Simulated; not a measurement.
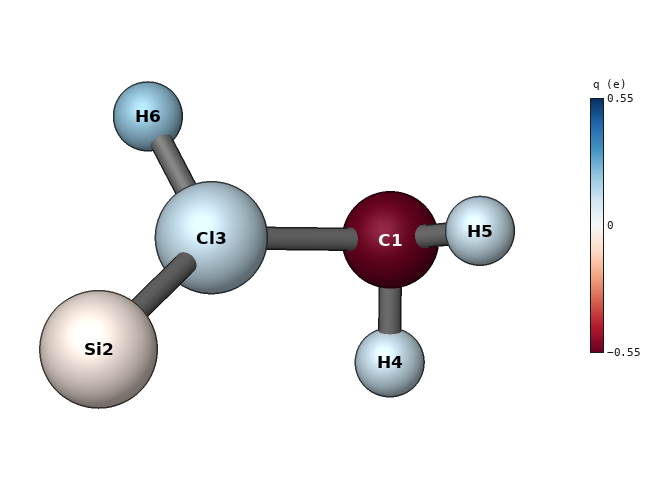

Atoms are coloured by their Mulliken charges. The computed structure is the end point of a PBE0-D4/def2-TZVP optimisation. No frequency run is at hand to confirm it as a minimum. Properties computed with RKS PBE0-D4/def2-TZVP.

List the Mulliken charges.

| atom | value (e) |
| --- | --- |
| C1 | −0.54 |
| Si2 | −0.05 |
| Cl3 | 0.13 |
| H4 | 0.12 |
| H5 | 0.12 |
| H6 | 0.21 |

Mulliken values depend strongly on the basis set and can even reverse the polarity of a bond.

Time and hardware: the PBE0-D4/def2-TZVP run behind this (6 atoms in its input) took 45 s on 2 threads of Arm Neoverse V1. The host was shared, and the program was a development build.
